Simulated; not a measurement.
# Y2GeC2: one candidate structure

Aim: relax Y2GeC2 from this start, ThCr2Si2 type (I4/mmm, No. 139), and see where it ends.

Method: DFT PBE, scalar-relativistic, plane waves, PAW.

## 1. The system as given

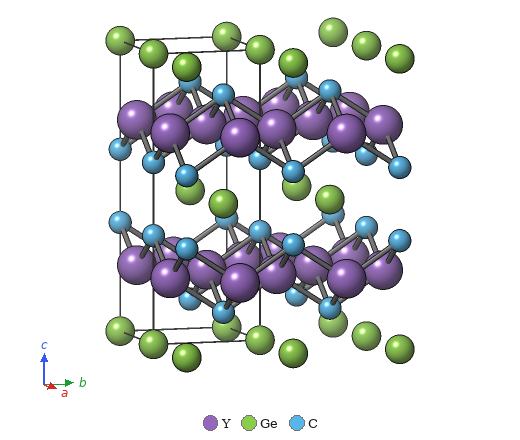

Start, viewed slightly off an axis; yttrium purple, germanium green, carbon blue. 2×2×1 cells are drawn. Atoms on the faces are drawn again on the opposite ones. The cell drawn here is the conventional one.

Structure file:

```cif
data_structure
_symmetry_space_group_name_H-M 'I4/mmm'
_symmetry_Int_Tables_number 139
_cell_length_a 4.0096
_cell_length_b 4.0096
_cell_length_c 10.5203
_cell_angle_alpha 90.000
_cell_angle_beta 90.000
_cell_angle_gamma 90.000
_cell_volume 169.13
loop_
_atom_site_label
_atom_site_type_symbol
_atom_site_symmetry_multiplicity
_atom_site_Wyckoff_symbol
_atom_site_fract_x
_atom_site_fract_y
_atom_site_fract_z
_atom_site_occupancy
Y1 Y 4 d 0.50000 0.00000 0.25000 1
Ge1 Ge 2 a 0.00000 0.00000 0.00000 1
C1 C 4 e 0.50000 0.50000 0.12600 1
```

## 2. Quick check of gap, pressure and forces

input.yaml

```yaml
crystal:
  lattice:
    - [-2.0048057698, 2.0048057698, 5.2601339504]
    - [2.0048057698, -2.0048057698, 5.2601339504]
    - [2.0048057698, 2.0048057698, -5.2601339504]
  atoms:
    - { symbol: "Y", position: [0.25, 0.75, 0.5] }
    - { symbol: "Y", position: [0.75, 0.25, 0.5] }
    - { symbol: Ge, position: [0.0, 0.0, 0.0] }
    - { symbol: C, position: [0.626, 0.626, 0.0] }
    - { symbol: C, position: [0.374, 0.374, 0.0] }
basis:
  ecutwfc: 420
kpoints:
  mp_grid: { grid: [6, 6, 6] }
hamiltonian:
  xc: pbe
scf:
  occupations: { method: gaussian, width: 0.1 }
  lower_state_search: "off"
output:
  forces: true
  stress: true
  eigenvalues: true
```

Command:

```bash
$ dft run input.yaml --threads 1 --pin off --max-ram 2560MiB --backend cpu --events-out ev --progress --plain --runs-dir out
```

What it wrote, cut to the lines that bear on the results:

```text
[...]
SCF converged after 8 iterations
Free energy (F): -12488.852755 eV
[...]
E sigma→0 (E₀):  -12488.847301 eV
Entropy (-TS):   -0.010909 eV (-2.182 meV/atom)
Fermi energy:    10.779622 eV
[...]
--- Forces (eV/Å), atoms counted from 1 ---
  atom   1  Y     -0.00000000    -0.00000000     0.00000000
  atom   2  Y      0.00000000    -0.00000000     0.00000000
  atom   3  Ge     0.00000000     0.00000000     0.00000000
  atom   4  C     -0.00000000     0.00000000    -0.24972947
  atom   5  C     -0.00000000     0.00000000     0.24972947
[...]
--- Stress (GPa, compression-positive) ---
       17.074217       0.000000       0.000000
        0.000000      17.074217      -0.000000
        0.000000       0.000000      -7.008725
  P = ⅓ Tr σ = 9.0466 GPa (90.466 kbar)
--- Band table (eV; the first three rows and the last of 30) ---
  k-point 0: bands = ["-30.9032", "-30.2701", "-14.0910", "-14.0758", "-13.9818", "-13.9818", "-13.9441", "-11.8001", "-11.8001", "-11.0244", "-10.2696", "-9.9428", "-9.9428", "0.2085", "2.2088", "4.0389", "7.6412", "7.8633", "7.8933", "7.8933", "10.3608", "11.0248", "11.0248", "13.0614", [...]
[...]
```

It took 5.8 s on 1 thread of Arm Neoverse V1, shared host; peak memory 0.37 GiB.

Read-out: pressure 9.0 GPa, largest force 0.25 eV/Å, gap on this mesh none (metal). Stress or forces are large, so a loose relaxation on a coarse mesh comes first.

(Continued in part 2 of 3.)
